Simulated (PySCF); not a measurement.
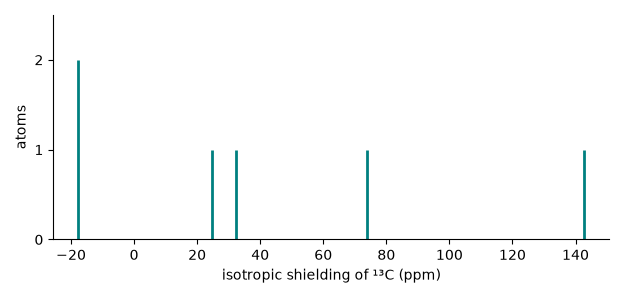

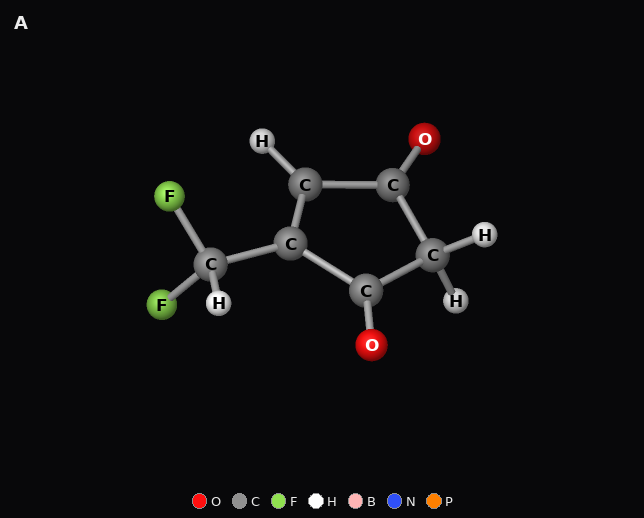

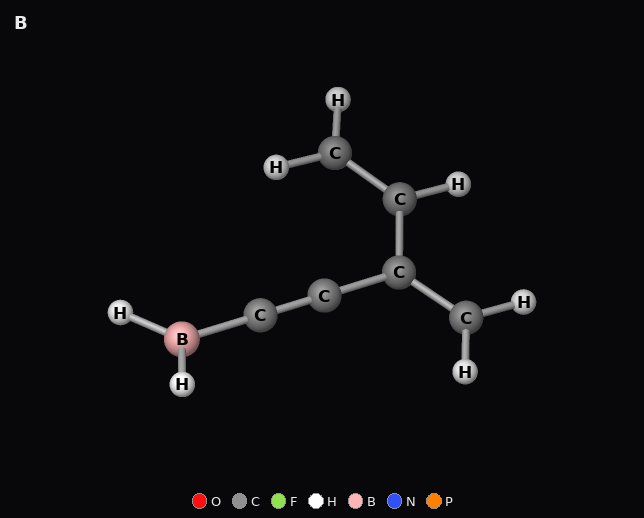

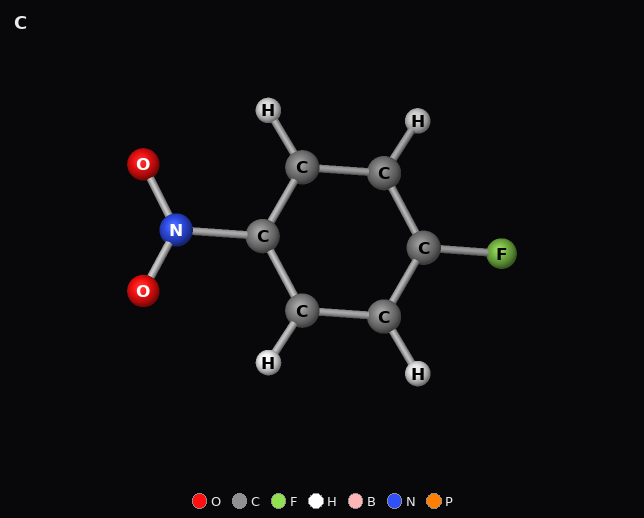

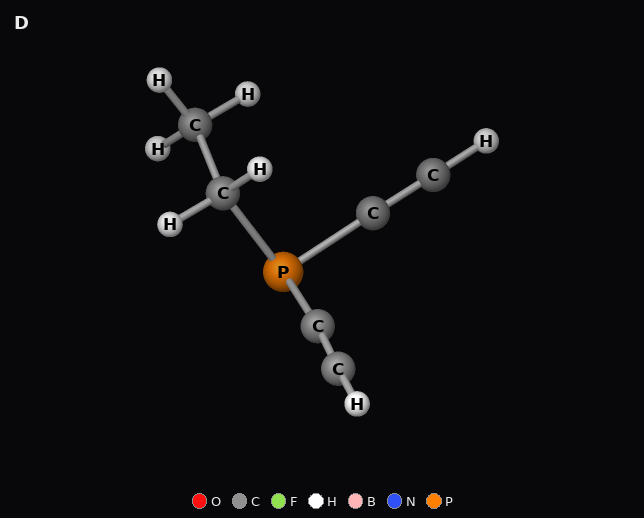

The sticks are computed shieldings of one of the molecules, for one fixed geometry (GFN2-xTB) without averaging over rotations. Low shielding means a high chemical shift. Method: GIAO PBE0/pcSseg-1 NMR shielding, non-relativistic, gas phase (PySCF 2.14.0).

**Match the spectrum to a structure.**

A, `O=C1C=C(C(F)F)C(=O)C1`. Its 6 C atoms give lines at −17.6 (2 atoms), 24.7, 32.3, 73.9, 142.7 ppm.

The geometry is semi-empirical. Around B, P such bond lengths and angles can be off by a tenth of an ångström or more and by several degrees, and values that hang on the shape move with them.

Time and hardware: 4 timed runs behind this (PBE0/pcSseg-1 NMR shielding; inputs of 14 atoms) needed 16 to 31 s of wall time each, on one thread of Arm Neoverse V1 or Arm Neoverse V2. The hosts were shared with other jobs.
